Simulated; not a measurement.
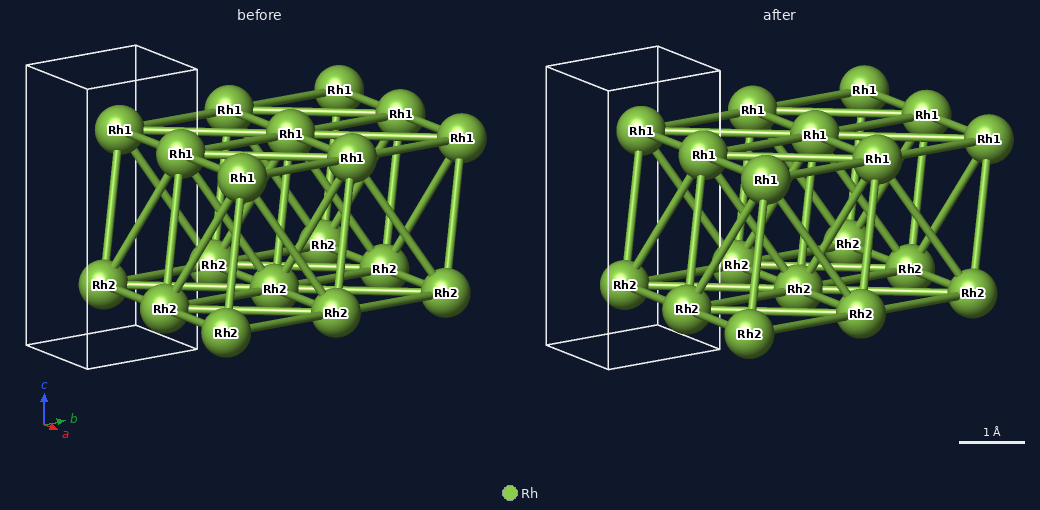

The structure of crystalline Rh (built on the hcp type) (coarse preliminary run) before (left) and after (right) a relaxation, at one scale.

The picture is a ball-and-stick view of the cell of the calculation, repeated 3 × 3 × 1 with one cell outlined, seen slightly off an axis.

All numbers below come from DFT PBE, scalar-relativistic, plane waves, PAW. Set-up: plane-wave cutoff 600 eV; k-point mesh 8 × 8 × 4; occupations gaussian; smearing width 0.05 eV; no spin polarisation; cell and atoms relaxed; force threshold 0.03 eV/Å; at most 60 steps.

Describe what moved and what it gained.

Answer. The atoms keep their places relative to the cell (all moves are under 0.005 Å). The volume changes by +2.8 %, with a = b 2.687 → 2.730 Å (+1.6 %), c 4.388 → 4.368 Å (−0.5 %). Some distances before and after: Rh1–Rh1 2.687 → 2.730 Å, Rh1–Rh2 2.687 → 2.694 Å. The space group stays P6_3/mmc (No. 194). Over 3 accepted moves (4 points after the start) the energy falls by 24.5 meV per cell of the calculation. All forces vanish by symmetry, so only the cell relaxes. The pressure goes from 7.51 to 0.01 GPa. At 1 point the geometry stayed and the basis and grid were re-selected for the new cell (energy shift of less than 0.05 meV per cell of the calculation at most each time).

Cost: the PBE cell relaxation behind this (2 atoms in its input) took 4 s (wall time) on 4 threads (processor not recorded). The program was a development build.
